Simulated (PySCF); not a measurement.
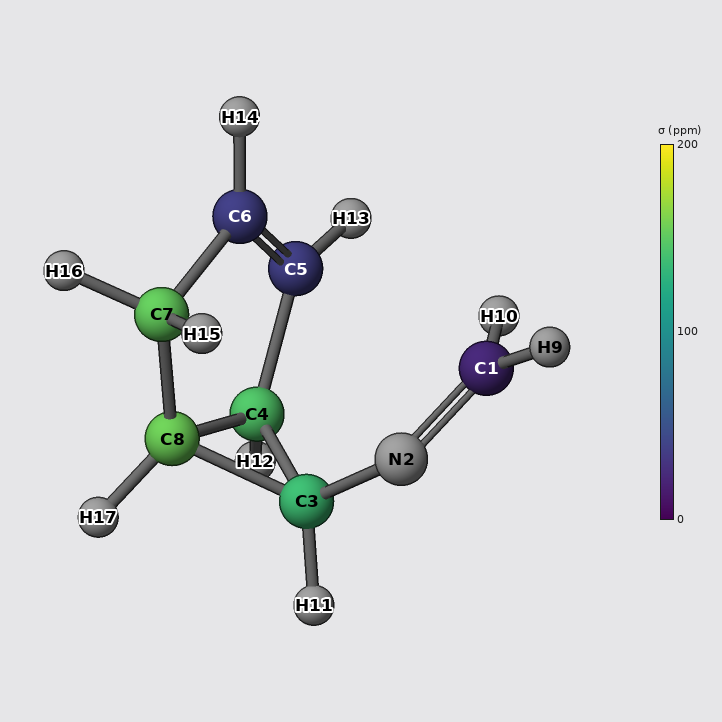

Atoms are coloured by their isotropic NMR shieldings (C only, the others grey). Geometry: a frame of a GFN2-xTB molecular-dynamics simulation, not a minimum. Level of theory: GIAO PBE0/pcSseg-1 NMR shielding, non-relativistic, gas phase (PySCF 2.14.0).

List the isotropic NMR shieldings of the C atoms.

```json
{"atom": "C1", "σ (ppm)": "22.7"}
{"atom": "C3", "σ (ppm)": "137.7"}
{"atom": "C4", "σ (ppm)": "145.9"}
{"atom": "C5", "σ (ppm)": "38.3"}
{"atom": "C6", "σ (ppm)": "37.6"}
{"atom": "C7", "σ (ppm)": "152.4"}
{"atom": "C8", "σ (ppm)": "156.0"}
```

The PBE0/pcSseg-1 NMR shielding run behind this (17 atoms in its input) needed 68 s of wall time on one thread (processor not recorded).
